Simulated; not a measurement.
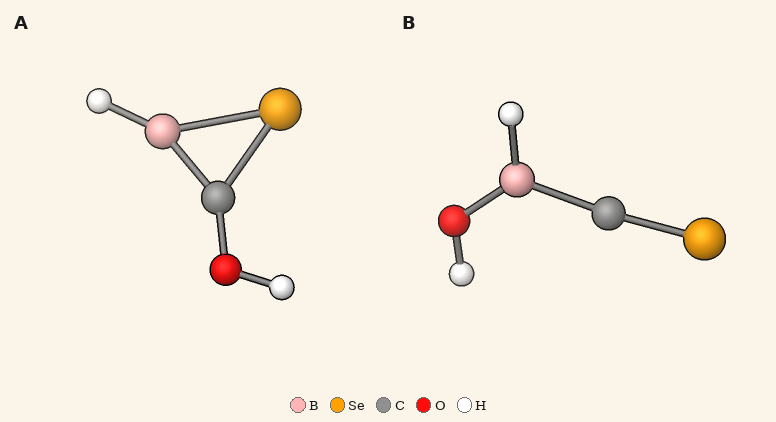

2 stationary structures of one formula. The species has charge +1 and is a spin singlet. Geometries: PBE0-D4/def2-TZVP. Electronic energies: RHF-CCSD(T) (frozen core)/def2-TZVPP, without zero-point energy. No frequency run is at hand to confirm each as a minimum.

Rank them by energy, lowest first.

Answer. B is lowest (Cs); A lies 87.4 kJ/mol above it (Cs).

Give E(B) − E(A) in kJ/mol at these levels too: PBE0-D4/def2-TZVPP; PBE0-D4/def2-TZVP; B3LYP-D4/def2-TZVPP; PBE-D4/def2-TZVPP; r2SCAN-D4/def2-TZVPP; ωB97M-V/def2-TZVPP; RHF-CCSD(T) (frozen core)/def2-TZVPP.

```csv
level,E(B) − E(A) (kJ/mol)
PBE0-D4/def2-TZVPP,−40.0
PBE0-D4/def2-TZVP,−39.7
B3LYP-D4/def2-TZVPP,−70.1
PBE-D4/def2-TZVPP,−46.0
r2SCAN-D4/def2-TZVPP,−52.0
ωB97M-V/def2-TZVPP,−61.7
RHF-CCSD(T) (frozen core)/def2-TZVPP,−87.4
```

Time and hardware: 14 timed runs behind this (inputs of 6 atoms) took 0.65 to 23 s of wall time each (median 1.3 s), on 2 threads of AMD EPYC 9R45. The hosts were shared, so the times are rough. The program was a development build.
